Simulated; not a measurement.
**Run report: SrGe₂Se₃, single-point calculation**

SrGe₂Se₃ (Immm, 6 atoms in the cell), computed with DFT, PBE, plane waves, PAW, no spin polarisation.

The structure was built on a prototype by a generator; it need not be a known phase. The geometry comes from this level: PBE. It belongs to a series of runs on one base structure; here: volume +3%. Figures and captions count atoms from 1; the log counts them from 0 in places.

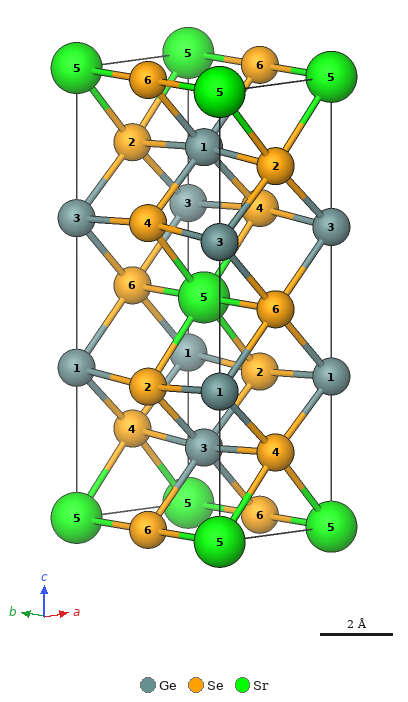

**Figure 1.** The structure (ball-and-stick view of the cell 2 times as large as that of the calculation, set on its symmetry axes, seen at an oblique angle; atoms are numbered from 1 in the order of the input). An atom can appear more than once, as a periodic image. Near neighbours in the periodic cell (some may lie outside the picture): Ge has 6 Se at 2.85 to 3.00 Å; Se has 4 Ge at 2.85 to 3.00 Å and 2 Sr at 2.99 to 3.12 Å; Sr has 6 Se at 2.99 to 3.12 Å.

## Results in brief

```csv
quantity,value
outcome,converged
space group (tolerance 0.01 Å),Immm (71)
electrons treated,86
free energy,−28546.0234 eV
Fermi energy,7.222 eV
gap on the k-point mesh,1.11 eV
pressure,−1.42 GPa
largest force (length of the vector),0.031 eV/Å
hardware,"2 threads of Arm Neoverse V2, 24 GiB of memory available, shared host"
wall time,8.9 s (CPU time 18 s)
peak memory,0.58 GiB
```

## Input file
```yaml
crystal:
  lattice:
    - [-2.1002505868, 2.989305943, 6.3606091921]
    - [2.1002505868, -2.989305943, 6.3606091921]
    - [2.1002505868, 2.989305943, -6.3606091921]
  atoms:
    - { symbol: Ge, position: [0.3337736042, 0.3337736042, 0.0] }
    - { symbol: Se, position: [0.818223514, 0.318223514, 0.5] }
    - { symbol: Ge, position: [0.6662263958, 0.6662263958, 0.0] }
    - { symbol: Se, position: [0.181776486, 0.681776486, 0.5] }
    - { symbol: Sr, position: [0.0, 0.0, 0.0] }
    - { symbol: Se, position: [0.5, 0.0, 0.5] }
kpoints:
  mp_grid: { grid: [6, 6, 6] }
hamiltonian:
  xc: pbe
scf:
  occupations: { method: fixed }
  n_extra_bands: 5
output:
  forces: true
  stress: true
  eigenvalues: true
```

Launch command:
```bash
dft run input.yaml --threads 2 --pin off --max-ram 3686MiB --backend cpu --events-out ev --progress --plain --runs-dir out
```

## Output
```
basis.fft_grid_basis auto: the FFT boxes are laid along the combinations [[1, 0, 1], [0, 1, 1], [0, 0, 1]] of the cell's own vectors, 5.979, 4.201 and 7.335 Å long. The dense box has 40×30×50 points. Along the cell's own vectors, as sized, it would have 50×50×50, 2.08 times as many. Of the 8 symmetry operations that the crystal satisfies within crystal.symmetry.tolerance (time reversal apart; of a slab, those that keep its plane) the dense box along the cell's own vectors carries 8, and the one as laid loses 6 of those. basis.fft_grid_basis: typed keeps the cell's own vectors: state it where this run's energies or levels are differenced outside the engine with another run's, or held beside a run that keeps those vectors.
scf.n_extra_bands = 5 over 43 filled bands (N_el = 86.0): the run solves 48 bands
Engine: dft, aarch64-unknown-linux-gnu
Pseudopotentials: kind: paw
Pseudopotential: Ge, paw, valence charge 14, recommended cutoff 420 eV (normal), Ge.paw
Pseudopotential: Se, paw, valence charge 16, recommended cutoff 420 eV (normal), Se.paw
Pseudopotential: Sr, paw, valence charge 10, recommended cutoff 420 eV (normal), Sr.paw
Functional definition: PBE
  parameter kappa = 0.804
  parameter beta = 0.06672455060314922
  exchange = pbe_x(kappa = kappa, mu = beta*pi^2/3)
  correlation = pbe_c(beta = beta)
Crystal: 6 atoms, lattice volume = 159.735 Å³
Basis set: ecut = 420 eV, 3099 PW (Γ), FFT grids on a1+a3, a2+a3, a3, exchange–correlation on 80×60×100 points (8 copies of the dense FFT grid, shifted against one another)
Bands: 48, of which v1, the nominal top of the filled ones, is band 43 counted from 1 (42 counted from 0)
Symmetry: 8 space group operations
Space group: Immm (ITA 71), of the structure as read, at distance tolerance 5.4e-5 Å
k-points: 46 of 216
Non-local potential: Ge, projectors of the file, l = 0: 2, l = 1: 2, l = 2: 3, l = 3: 1
Non-local potential: Se, projectors of the file, l = 0: 2, l = 1: 2, l = 2: 3, l = 3: 1
Non-local potential: Sr, projectors of the file, l = 0: 3, l = 1: 2, l = 2: 2
PAW form: soft (Blöchl's): semilocal exchange-correlation on the pseudo side does not see the compensation charge
PAW one-centre angular grid: Ge, 590 points (default); XC on 64 Gauss nodes
PAW one-centre angular grid: Se, 590 points (default); XC on 64 Gauss nodes
PAW one-centre angular grid: Sr, 110 points (default); XC on 64 Gauss nodes
Initial density: superposition of atomic densities (neutral atoms: chi_scale 0, normalization atom), corrected by the library's trained network
Initial wavefunctions: pseudopotential atomic-orbital guess
Functional: x = pbe(κ = 0.804, μ = 0.2195149727645171), c = pbe(β = 0.06672455060314922)
SCF iter   1: F=—  HF=-28546.025203 eV  |F-HF|=—  |Δ(HF+E_count)|=         —  Δρ=1.45e-3  dr2=6.29e-3  ethr=1.77e-3  ⟨swp⟩=5.0  Hψ=7430  notcnv=0  defer=99
preconditioner: auto → Resta (q_TF=auto, 2.461 Å⁻¹)  ε∞=4.1  [insulator: Δε(μ)=1.134 eV  Ē_g=9.784 eV  n_scr=38 (ndim 8)  ℏωp=17.1 eV  f_vac=0.018  ε∞_Penn≈4.1]
SCF iter   2: F=—  HF=-28546.023516 eV  |F-HF|=—  |Δ(HF+E_count)|=   1.69e-3  Δρ=7.27e-4  dr2=1.36e-3  ethr=7.32e-6  ⟨swp⟩=2.9  Hψ=5147  notcnv=0  defer=138
SCF iter   3: F=—  HF=-28546.023412 eV  |F-HF|=—  |Δ(HF+E_count)|=   1.05e-4  Δρ=2.91e-4  dr2=2.17e-4  ethr=1.58e-6  ⟨swp⟩=2.1  Hψ=4235  notcnv=0  defer=138
SCF iter   4: F=—  HF=-28546.023413 eV  |F-HF|=—  |Δ(HF+E_count)|=   8.95e-7  Δρ=1.05e-4  dr2=2.63e-5  ethr=2.53e-7  ⟨swp⟩=2.0  Hψ=4131  notcnv=0  defer=115
SCF iter   5: F=—  HF=-28546.023424 eV  |F-HF|=—  |Δ(HF+E_count)|=   1.12e-5  Δρ=3.51e-5  dr2=2.72e-6  ethr=3.05e-8  ⟨swp⟩=2.0  Hψ=2746  notcnv=0  defer=74
SCF iter   6: F=—  HF=-28546.023426 eV  |F-HF|=—  |Δ(HF+E_count)|=   2.21e-6  Δρ=1.24e-5  dr2=2.85e-7  ethr=3.16e-9  ⟨swp⟩=2.0  Hψ=3680  notcnv=0  defer=74
SCF iter   7: F=-28546.023426 eV  HF=-28546.023426 eV  |F-HF|=3.32e-9  |Δ(HF+E_count)|=   2.12e-7  Δρ=5.85e-6  dr2=7.16e-8  ethr=1.16e-10  ⟨swp⟩=12.0  Hψ=11791  notcnv=0
SCF 1 converged in 7 iterations: F = -28546.023426 eV  dr2 = 7.16e-8
  greatest PAW one-centre occupation: 1.000 electrons in one spin orbital (limit 2), on the Se atom at site 5 (counted from 0), in its partial waves of l = 2
```

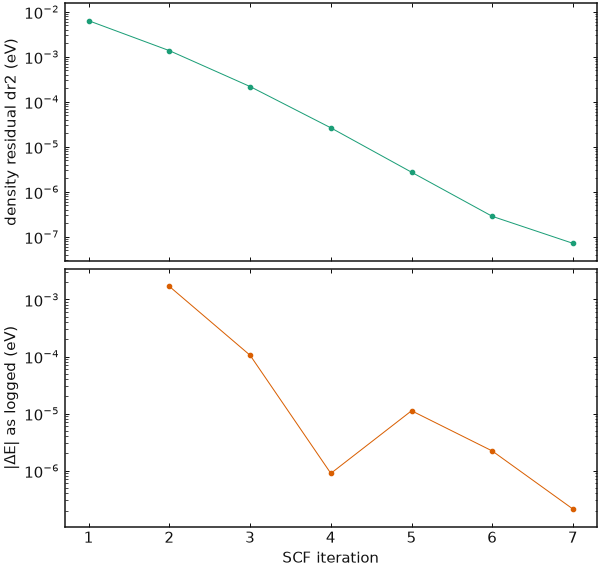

**Figure 2.** Convergence of the self-consistent field: density residual dr2 and size of the energy change against the SCF iteration. The residual falls at every step.

```
SCF converged after 7 iterations
Free energy (F): -28546.023426 eV
Harris-Foulkes:  -28546.023426 eV  (|F-HF|=3.32e-9)
Internal energy: -28546.023426 eV  (E = F + TS)
E sigma→0 (E₀):  -28546.023426 eV
Fermi energy:    7.221634 eV
--- Per-component energies (eV) ---
  E_band       = -1566.959336
  E_kinetic    = 815.780866
  E_local      = -13019.628352  (includes V_loc(G=0)·N_el)
  E_nonlocal   = -761.005003
  E_hartree    = 5983.159819
  E_xc         = -635.846086
  E_vxc        = -583.499526  (∫ρ·V_xc dr)
  E_paw        = -12454.837399  (= ΣΔE_a)
  E_vpaw       = 15.084490  (= ΣTr[D̂ρ^β])
  E_aug_tail   = -0.001135  (compensation charges beyond the density's cutoff)
  E_ewald      = -8473.646136
  E_smearing   = -0.000000  (= −TS)
  E_closure    = 0.000000  (closes the sum)
  Σ components = -28546.023426   (vs F -28546.023426, Δ=0.00e0)
--- Forces (eV/Å), atoms counted from 1 ---
  atom   1  Ge     0.00000000     0.00000000    -0.03108807
  atom   2  Se     0.00000000     0.00000000    -0.01426662
  atom   3  Ge     0.00000000     0.00000000     0.03108807
  atom   4  Se     0.00000000     0.00000000     0.01426662
  atom   5  Sr     0.00000000     0.00000000     0.00000000
  atom   6  Se     0.00000000     0.00000000     0.00000000
  max |Σ_I F_I| component: 1.73e-18 eV/Å
--- Stress (GPa, compression-positive) ---
       -1.412746       0.000000       0.000000
        0.000000      -1.421737       0.000000
        0.000000       0.000000      -1.424844
  P = ⅓ Tr σ = -1.4198 GPa (-14.198 kbar)
--- Band table (eV; the first three rows and the last of 46) ---
  k-point 0: bands = ["-39.5064", "-39.5064", "-39.4952", "-39.4950", "-39.4909", "-39.4908", "-39.4610", "-39.4609", "-39.4576", "-39.4576", "-39.2874", "-39.2866", "-39.2183", "-39.2171", "-39.1993", "-27.1337", "-17.2093", "-17.2075", "-17.2067", "-17.2053", "-17.2048", "-17.2032", "-17.2003", "-17.2000", "-17.1999", "-17.1998", "-9.2646", "-9.2121", "-9.1629", "-5.5778", "-4.5058", "-4.3362", "-0.2971", "1.2345", "3.2269", "4.6832", "4.8053", "4.9275", "5.7633", "5.9311", "6.4447", "6.6079", "6.7752", "9.4844", "10.2650", "10.7929", "10.9940", "11.0954"]
  k-point 1: bands = ["-39.5064", "-39.5064", "-39.4952", "-39.4951", "-39.4909", "-39.4908", "-39.4610", "-39.4610", "-39.4576", "-39.4576", "-39.2874", "-39.2866", "-39.2183", "-39.2171", "-39.1993", "-27.1320", "-17.2087", "-17.2076", "-17.2066", "-17.2058", "-17.2046", "-17.2035", "-17.2004", "-17.2002", "-17.1998", "-17.1994", "-9.2478", "-9.2251", "-9.2124", "-5.3607", "-4.4169", "-4.4074", "-0.3085", "0.7968", "3.7916", "4.1939", "4.2031", "4.9301", "5.6418", "6.1806", "6.2988", "6.7085", "6.8411", "9.5191", "9.5292", "10.5504", "10.9960", "11.4441"]
  k-point 2: bands = ["-39.5063", "-39.5063", "-39.4952", "-39.4951", "-39.4909", "-39.4909", "-39.4610", "-39.4610", "-39.4575", "-39.4575", "-39.2874", "-39.2865", "-39.2183", "-39.2171", "-39.1993", "-27.1285", "-17.2076", "-17.2076", "-17.2062", "-17.2062", "-17.2046", "-17.2042", "-17.2016", "-17.2009", "-17.1988", "-17.1982", "-9.3073", "-9.2470", "-9.2136", "-4.8518", "-4.5439", "-4.2331", "-0.3137", "-0.1461", "3.6739", "3.8070", "4.5435", "5.2570", "5.4871", "5.7138", "6.1374", "6.3391", "6.9686", "9.0487", "9.4509", "9.7270", "10.2671", "11.6510"]
  k-point 45: bands = ["-39.5064", "-39.5064", "-39.4952", "-39.4950", "-39.4909", "-39.4908", "-39.4610", "-39.4609", "-39.4576", "-39.4576", "-39.2874", "-39.2866", "-39.2183", "-39.2171", "-39.1993", "-27.1337", "-17.2098", "-17.2070", "-17.2070", "-17.2050", "-17.2048", "-17.2032", "-17.2009", "-17.2005", "-17.1995", "-17.1992", "-9.2748", "-9.2124", "-9.1630", "-5.2345", "-4.8150", "-4.4986", "0.4398", "0.6352", "3.1040", "4.7966", "4.9932", "5.2085", "5.8007", "6.0918", "6.1936", "6.4924", "7.2216", "8.5589", "9.0867", "9.8660", "10.8922", "11.0061"]
```

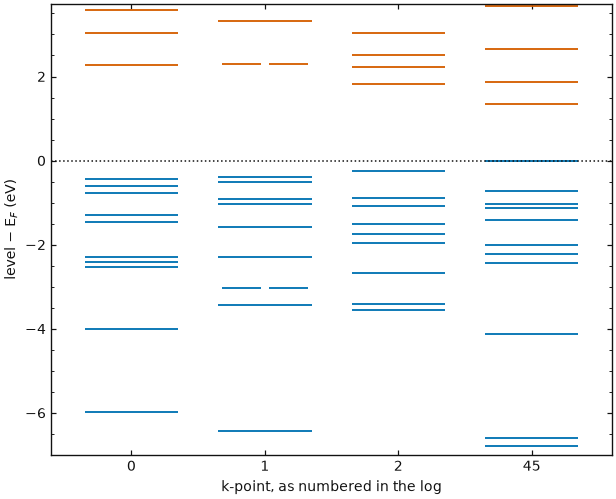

**Figure 3.** Kohn–Sham levels near the Fermi level (dotted) at the few k-points that the log prints; levels within 0.02 eV of each other stand side by side. Among these points the highest filled and lowest empty levels are 1.34 eV apart; the gap on the full mesh, 1.11 eV, has an edge at a point that isn't printed.
